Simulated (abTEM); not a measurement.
# ZnAg seen along [001] in a scanning transmission electron microscope

ZnAg, cubic, space group Pm3̄m (No. 221); a = 3.189 Å. Multislice simulation (abTEM) with 300 keV electrons focused to a probe of 25 mrad half-angle, through 19 Å of crystal along [001], averaged over 2 snapshots of vibrating atoms. The potential is that of free atoms plus the change by bonding from a density by PBE in GPAW (a 450 eV cutoff and 7 × 7 × 7 k-points). The annular bright-field detector collects from 12 to 25 mrad.

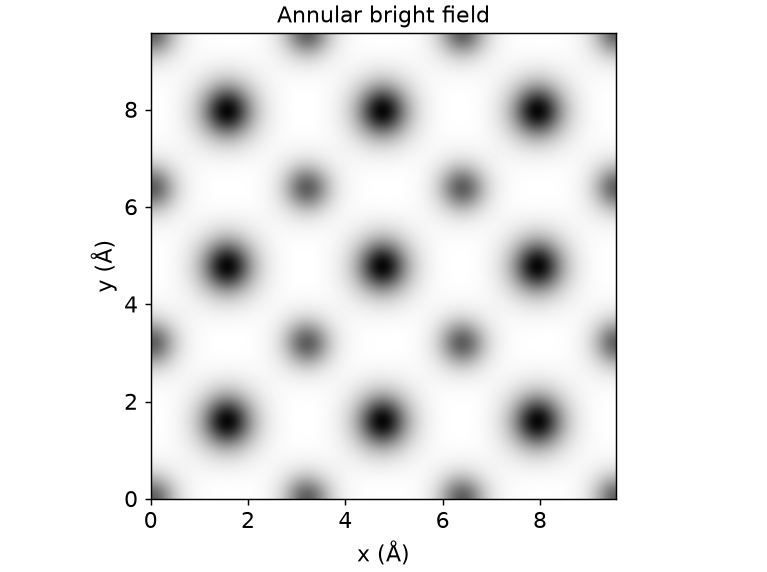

**The picture is made of Ag and Zn columns. Which are the darkest spots in the annular bright field?** The Ag columns, 33 % under the open gap; the others are 21 % under it at most.

**How far apart are neighbouring Ag columns in a horizontal row?** 3.19 Å.

Whether ZnAg takes this structure at room conditions isn't tested here.

Run time: 60 s on 1 thread of Arm Neoverse N1, shared host (abTEM, STEM image, ZnAg).
